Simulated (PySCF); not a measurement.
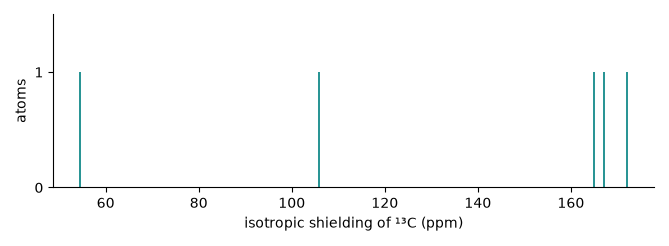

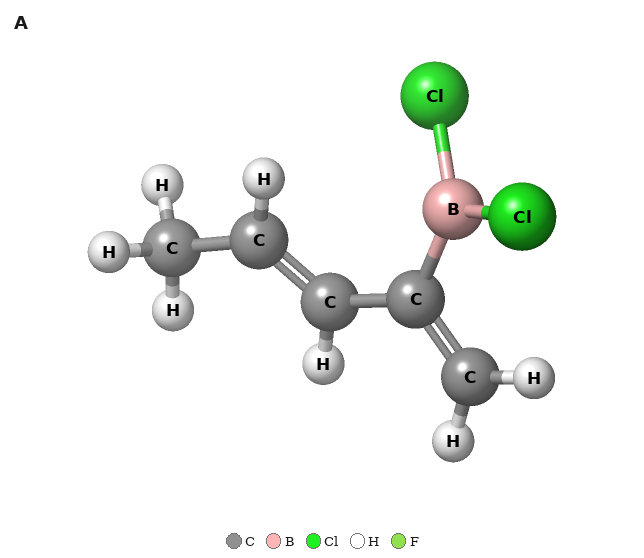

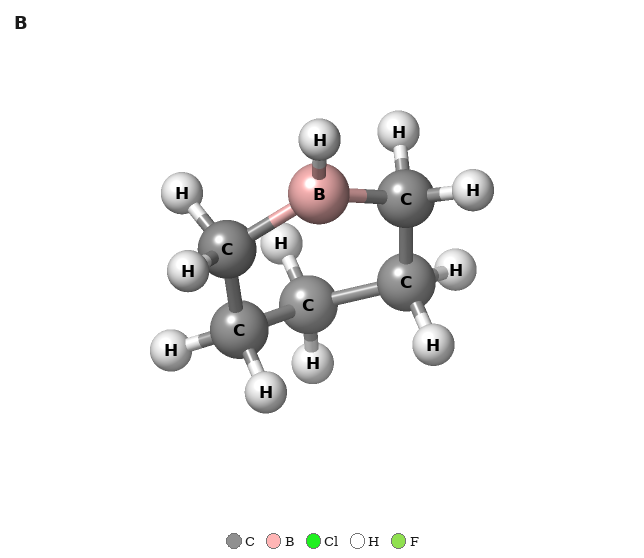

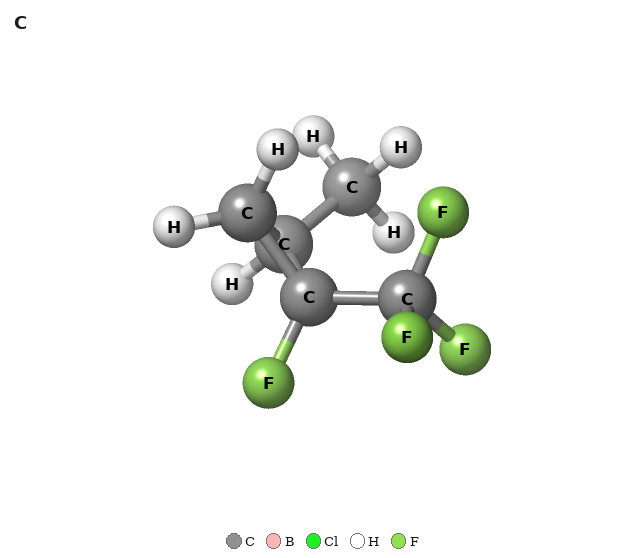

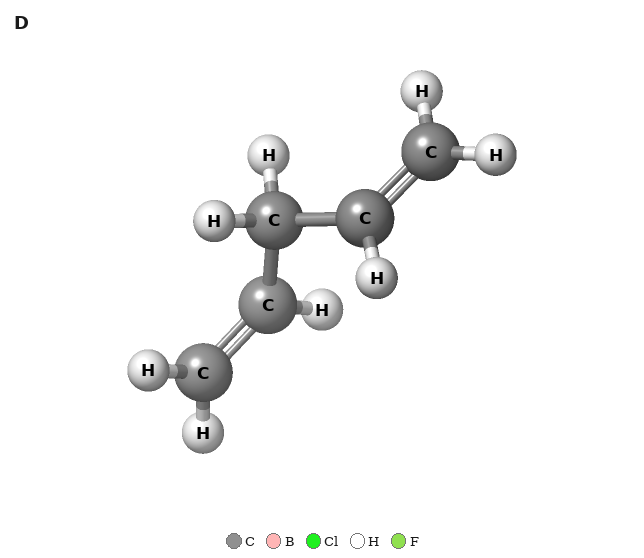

The sticks are computed shieldings of one of the molecules, for one fixed geometry (PBE0-D3(BJ)/def2-SVP) with near-equal lines merged to their mean. Low shielding means a high chemical shift. Method: GIAO PBE0/pcSseg-1 NMR shielding, non-relativistic, IEF-PCM chloroform (PySCF 2.14.0).

Match the spectrum to a structure.

Answer. C, `C[C@@H]1C[C@]1(F)C(F)(F)F`. Its 5 C atoms give lines at 54.6, 105.8, 165.0, 167.2, 172.0 ppm.

Cost: 4 timed runs behind this (PBE0/pcSseg-1 NMR shielding; inputs of 13 to 17 atoms) took 7.5 to 27 s of wall time each, on one thread of Arm Neoverse V1 or Arm Neoverse V2. The hosts were shared, so the times are rough.
